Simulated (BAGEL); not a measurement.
# triplet GeHBr at 5 levels

Aim: a comparison of 5 runs (UHF/STO-3G, UHF/3-21G, ROHF/6-31G*, ROHF/def2-TZVPP, UHF/def2-TZVPP) of triplet GeHBr. 

The results are computed with BAGEL 1.2.2.

## Step 1: The structure to begin with

The species is GeHBr (3 atoms), meant as a triplet with charge 0. As SMILES of the parent species, `[GeH][Br]`. Geometry: relaxed at PBE0-D4/def2-TZVP. That shape belongs to the parent species and isn't relaxed for this state.

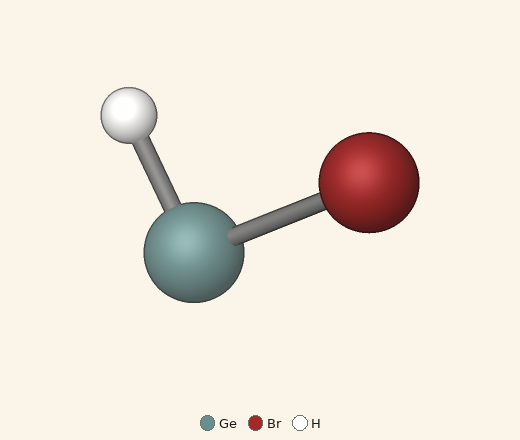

The structure, seen from a chosen angle (germanium teal, bromine red, hydrogen white).

## Step 2: A single-point energy at UHF/STO-3G (density fitting with qzvpp-jkfit) (run 1)

input.json

```json
{ "bagel" : [

{
  "title" : "molecule",
  "basis" : "sto-3g",
  "df_basis" : "qzvpp-jkfit",
  "angstrom" : true,
  "geometry" : [
    { "atom" : "Ge", "xyz" : [    0.359400,   -0.859900,    0.094000 ] },
    { "atom" : "Br", "xyz" : [    0.673600,    1.417200,    0.525900 ] },
    { "atom" : "H", "xyz" : [   -1.044000,   -0.622200,   -0.633200 ] }
  ]
},
{
  "title" : "uhf",
  "nopen" : 2
},
{
  "title" : "print",
  "file" : "orbitals.molden",
  "orbitals" : true
}

]}
```

Launch:

```
$ BAGEL_NUM_THREADS=1 BAGEL input.json > input.out
```

What it wrote:

```text
* using 1 threads per process

  ===============================================================
  ===============================================================

  *** Geometry ***

  { "atom" : "Ge", "xyz" : [      0.679168,     -1.624975,      0.177634 ] },
  { "atom" : "Br", "xyz" : [      1.272920,      2.678120,      0.993807 ] },
  { "atom" : "H", "xyz" : [     -1.972874,     -1.175788,     -1.196575 ] },

  Number of auxiliary basis functions:      550

  Since a DF basis is specified, we compute 2- and 3-index integrals:
    o Being stored without compression. Storage requirement is 0.006 GB

  Number of basis functions:       37
  Number of electrons      :       68

    * METHOD: MOLECULE                             0.54

  *** Open-shell HF ***

  === Nuclear Repulsion ===
   270.3653676676

      * DIIS with orbital gradients will be used.

  === UHF iteration (sto-3g) ===
      0      -4596.91436398          0.00878707           0.16
      1      -4596.93977308          0.00264996           0.11
      2      -4596.94312006          0.00150951           0.12
      3      -4596.94492308          0.00039822           0.11
      4      -4596.94523532          0.00021056           0.16
      5      -4596.94541910          0.00007764           0.18
      6      -4596.94544544          0.00003252           0.17
      7      -4596.94544828          0.00001247           0.17
      8      -4596.94544858          0.00000545           0.17
      9      -4596.94544863          0.00000093           0.17
     10      -4596.94544864          0.00000044           0.17
     11      -4596.94544864          0.00000019           0.17
     12      -4596.94544864          0.00000005           0.17
     13      -4596.94544864          0.00000002           0.17
     14      -4596.94544864          0.00000001           0.17
     15      -4596.94544864          0.00000001           0.17
    * SCF iteration converged.

    * S^2 (UHF) is 2.0046

    * Permanent dipole moment:
           (   -0.123719,     1.244411,     0.077170) a.u.

    * METHOD: UHF                                  2.88

    * METHOD: PRINT                                0.00

  ===============================================================
```

It took 4.2 s on 1 thread of Intel Xeon at 2.50GHz (Skylake/Cascade Lake), shared host.

## Step 3: A single-point energy at UHF/3-21G (density fitting with qzvpp-jkfit) (run 2)

input.json

```json
{ "bagel": [

{
  "title": "molecule",
  "basis": "3-21g",
  "df_basis": "qzvpp-jkfit",
  "angstrom": true,
  "geometry": [
    { "atom": "Ge", "xyz": [       0.359400,      -0.859900,       0.094000 ] },
    { "atom": "Br", "xyz": [       0.673600,       1.417200,       0.525900 ] },
    { "atom": "H", "xyz": [      -1.044000,      -0.622200,      -0.633200 ] }
  ]
},

{ "title": "uhf", "nopen": 2 },

{ "title": "print", "file": "orbitals.molden", "orbitals": true }

]}
```

Launch:

```
$ BAGEL_NUM_THREADS=1 BAGEL input.json > input.out
```

What it wrote:

```text
* using 1 threads per process

  ===============================================================
  ===============================================================

  *** Geometry ***

  { "atom" : "Ge", "xyz" : [      0.679168,     -1.624975,      0.177634 ] },
  { "atom" : "Br", "xyz" : [      1.272920,      2.678120,      0.993807 ] },
  { "atom" : "H", "xyz" : [     -1.972874,     -1.175788,     -1.196575 ] },

  Number of auxiliary basis functions:      550

  Since a DF basis is specified, we compute 2- and 3-index integrals:
    o Being stored without compression. Storage requirement is 0.009 GB

  Number of basis functions:       46
  Number of electrons      :       68

    * METHOD: MOLECULE                             0.58

  *** Open-shell HF ***

  === Nuclear Repulsion ===
   270.3653676676

      * DIIS with orbital gradients will be used.

  === UHF iteration (3-21g) ===
      0      -4625.87463247          0.01329640           0.20
      1      -4625.91283141          0.00501085           0.19
      2      -4625.91782798          0.00195695           0.19
      3      -4625.91877975          0.00097576           0.19
      4      -4625.91935640          0.00032939           0.21
      5      -4625.91949009          0.00011532           0.18
      6      -4625.91952617          0.00006147           0.15
      7      -4625.91953805          0.00003624           0.18
      8      -4625.91954094          0.00001436           0.21
      9      -4625.91954121          0.00000614           0.21
     10      -4625.91954130          0.00000323           0.21
     11      -4625.91954131          0.00000101           0.21
     12      -4625.91954132          0.00000023           0.21
     13      -4625.91954132          0.00000009           0.21
     14      -4625.91954132          0.00000004           0.20
     15      -4625.91954132          0.00000002           0.21
     16      -4625.91954132          0.00000001           0.20
    * SCF iteration converged.

    * S^2 (UHF) is 2.0077

    * Permanent dipole moment:
           (    0.000674,     1.247960,     0.144469) a.u.

    * METHOD: UHF                                  3.76

    * METHOD: PRINT                                0.00

  ===============================================================
```

Wall time 4.8 s (1 thread of Intel Xeon at 2.50GHz (Skylake/Cascade Lake), shared host).

Runs 3 to 4 aren't shown in full; the table further down has their settings and results.

## Step 4: A single-point energy at UHF/def2-TZVPP (density fitting with qzvpp-jkfit) (run 5)

job.json

```json
{ "bagel" : [

{
  "title" : "molecule",
  "basis" : "tzvpp",
  "df_basis" : "qzvpp-jkfit",
  "angstrom" : "true",
  "geometry" : [
    { "atom" : "Ge", "xyz" : [    0.359400,   -0.859900,    0.094000 ] },
    { "atom" : "Br", "xyz" : [    0.673600,    1.417200,    0.525900 ] },
    { "atom" : "H", "xyz" : [   -1.044000,   -0.622200,   -0.633200 ] }
  ]
},
{ "title" : "uhf", "nopen" : 2 },
{ "title" : "print", "file" : "orbitals.molden", "orbitals" : "true" }

]}
```

Launch:

```
$ BAGEL_NUM_THREADS=1 BAGEL job.json > job.out
```

What it wrote:

```text
* using 1 threads per process

  ===============================================================
  ===============================================================

  *** Geometry ***

  { "atom" : "Ge", "xyz" : [      0.679168,     -1.624975,      0.177634 ] },
  { "atom" : "Br", "xyz" : [      1.272920,      2.678120,      0.993807 ] },
  { "atom" : "H", "xyz" : [     -1.972874,     -1.175788,     -1.196575 ] },

  Number of auxiliary basis functions:      550

  Since a DF basis is specified, we compute 2- and 3-index integrals:
    o Being stored without compression. Storage requirement is 0.053 GB

  Number of basis functions:      110
  Number of electrons      :       68

    * METHOD: MOLECULE                             1.03

  *** Open-shell HF ***

  === Nuclear Repulsion ===
   270.3653676676

      * DIIS with orbital gradients will be used.

  === UHF iteration (tzvpp) ===
      0      -4648.27987429          0.01144225           0.62
      1      -4648.32366784          0.00606238           0.66
      2      -4648.33281934          0.00362071           0.56
      3      -4648.33558548          0.00089810           0.56
      4      -4648.33658049          0.00049871           0.63
      5      -4648.33690051          0.00022654           0.54
      6      -4648.33700275          0.00011871           0.61
      7      -4648.33704316          0.00006318           0.60
      8      -4648.33706301          0.00003302           0.55
      9      -4648.33706965          0.00001971           0.67
     10      -4648.33707199          0.00000915           0.71
     11      -4648.33707226          0.00000439           0.58
     12      -4648.33707234          0.00000221           0.61
     13      -4648.33707236          0.00000129           0.61
     14      -4648.33707237          0.00000072           0.61
     15      -4648.33707238          0.00000034           0.58
     16      -4648.33707238          0.00000024           0.59
     17      -4648.33707238          0.00000018           0.61
     18      -4648.33707238          0.00000012           0.62
     19      -4648.33707238          0.00000007           0.57
     20      -4648.33707238          0.00000004           0.62
     21      -4648.33707238          0.00000002           0.60
     22      -4648.33707238          0.00000001           0.59
     23      -4648.33707238          0.00000001           0.61
    * SCF iteration converged.

    * S^2 (UHF) is 2.0144

    * Permanent dipole moment:
           (    0.058287,     0.897147,     0.134940) a.u.

    * METHOD: UHF                                 15.51

    * METHOD: PRINT                                0.03

  ===============================================================
```

It took 17 s on 1 thread of Intel Xeon at 2.50GHz (Skylake/Cascade Lake), shared host.

## Step 5: Overview of the runs

```csv
run,level,energy (Eh),dipole moment (D),⟨S²⟩,wall time
1,UHF/STO-3G (density fitting with qzvpp-jkfit),-4596.945449,3.18,2.005,4.2 s
2,UHF/3-21G (density fitting with qzvpp-jkfit),-4625.919541,3.19,2.008,4.8 s
3,"ROHF/6-31G* (density fitting with qzvpp-jkfit, spherical functions)",-4647.727085,2.69,2.000,7.8 s
4,ROHF/def2-TZVPP (density fitting with qzvpp-jkfit),-4648.333313,2.34,2.000,13 s
5,UHF/def2-TZVPP (density fitting with qzvpp-jkfit),-4648.337072,2.31,2.014,17 s
```

## Step 6: Results

| quantity | value |
| --- | --- |
| run 5: total energy | -4648.33707 Eh |
| run 5: dipole moment | 2.31 D |
| run 5: ⟨S²⟩ | 2.014 |

What this shows: The dipole moment (its size) runs from 2.31 D (UHF/def2-TZVPP) to 3.19 D (UHF/3-21G). In run 1 the basis is minimal, so the values are rough. All runs together took 47 s, the longest 17 s.
